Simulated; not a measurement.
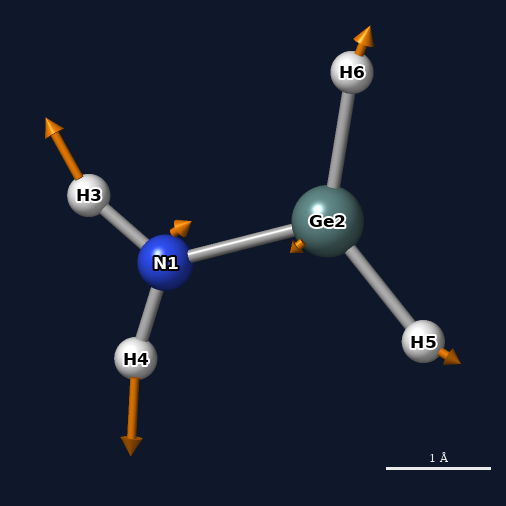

Arrows show the forces on the atoms, 1 Å of arrow for 1 eV/Å; forces under a tenth of the largest aren't drawn. The species has charge +1 and is a spin singlet. Level of theory: RHF-CCSD(T) (frozen core)/def2-TZVPP.

Q: On which atom is the force largest, and how large is it?

A: On H4: 0.78 eV/Å.

Q: Which bond do the forces act along most?

A: N1–H4, now 0.996 Å: the forces push its atoms apart, so a first step downhill lengthens it.

List the force components in the frame of the picture (x right, y up, z towards the viewer), in eV/Å.

| atom | Fx | Fy | Fz |
| --- | --- | --- | --- |
| N1 | 0.18 | 0.12 | 0.12 |
| Ge2 | −0.13 | −0.11 | −0.03 |
| H3 | −0.33 | 0.59 | −0.05 |
| H4 | −0.04 | −0.76 | −0.14 |
| H5 | 0.20 | −0.12 | 0.03 |
| H6 | 0.11 | 0.28 | 0.07 |

Timing: the CCSD(T)/def2-TZVPP run behind this (6 atoms in its input) needed 38 s of wall time on 4 threads (processor not recorded). The program was a development build.
